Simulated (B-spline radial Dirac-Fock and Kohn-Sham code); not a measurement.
Pa⁺, configuration [Rn] 5f2 7s2. The calculation used Dirac–Fock ΔSCF energies in intermediate coupling of the two holes, Coulomb rates, valence shells as spectators (a B-spline radial atomic code).

A figure with this caption is to be made: «The Auger multiplet of an L3 hole with both final holes in M23, lines labelled by the leading pair of holes and J, as sticks. Kinetic energies count from the vacuum level; very weak lines are left out. Lines are named by their largest jj component, which in light atoms can differ from the customary names.» What will it show?

The strongest line is L3-M3M3 J=2 at 8.2769 keV (40 % of the multiplet), followed by L3-M2M3 J=2 at 7.4346 keV (33 %), L3-M2M3 J=1 at 7.4469 keV (14 %), L3-M3M3 J=0 at 8.2526 keV (13 %). The lines shown span 7.435 keV to 8.277 keV.

Here it is:

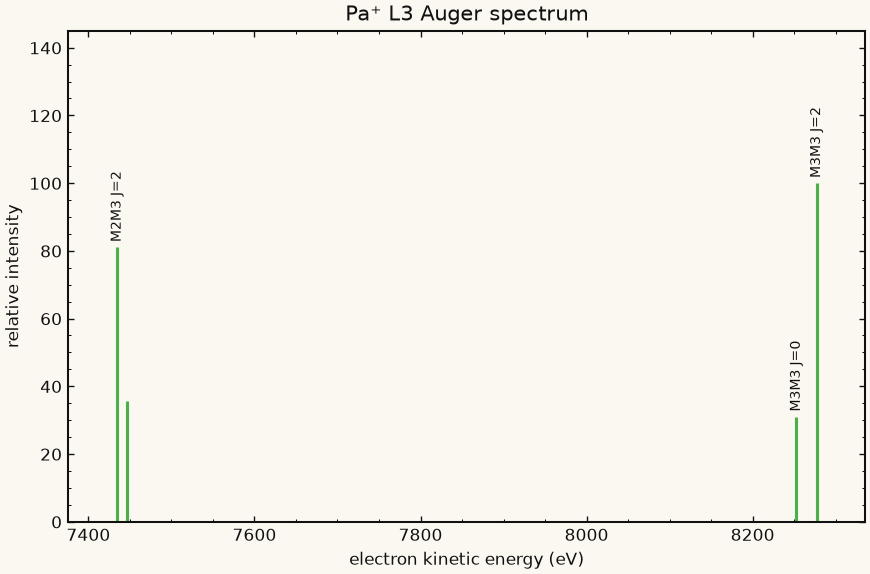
